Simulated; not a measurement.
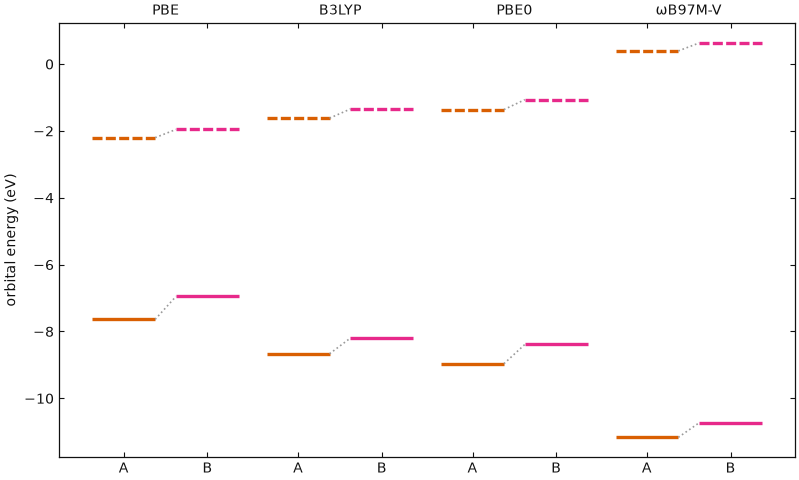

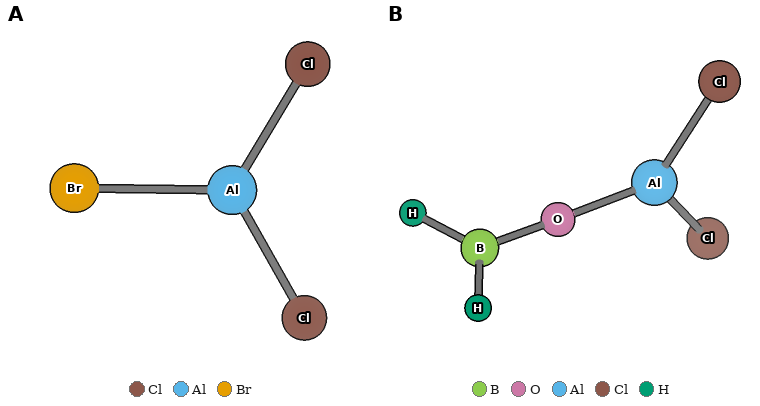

One change: A, AlBrCl₂ (SMILES [Cl][Al]([Cl])[Br]), becomes B, AlBH₂OCl₂ (SMILES B[O][Al]([Cl])[Cl]). Br on Al is replaced by BH₂O (bound through O). HOMO (solid) and LUMO (dashed) computed in def2-TZVPP at PBE0-D4/def2-TZVP geometries, both minima by their frequencies, gas phase. Empty levels above zero depend strongly on the basis.

### What does the change do to HOMO and LUMO?

PBE: the HOMO rises by 0.69 eV, the LUMO rises by 0.25 eV, and the separation goes from 5.44 to 4.99 eV. B3LYP: the HOMO rises by 0.47 eV, the LUMO rises by 0.28 eV, and the separation goes from 7.05 to 6.85 eV. PBE0: the HOMO rises by 0.58 eV, the LUMO rises by 0.30 eV, and the separation goes from 7.60 to 7.32 eV. ωB97M-V: the HOMO rises by 0.44 eV, the LUMO rises by 0.24 eV, and the separation goes from 11.56 to 11.36 eV.

### Do the functionals agree on the effect?

They agree on the direction for both levels; the HOMO shift lies between 0.44 and 0.69 eV and the LUMO shift between 0.24 and 0.30 eV, while the separations themselves differ by up to 6.4 eV between functionals.

Known limits of this run: one conformer of each flexible molecule.
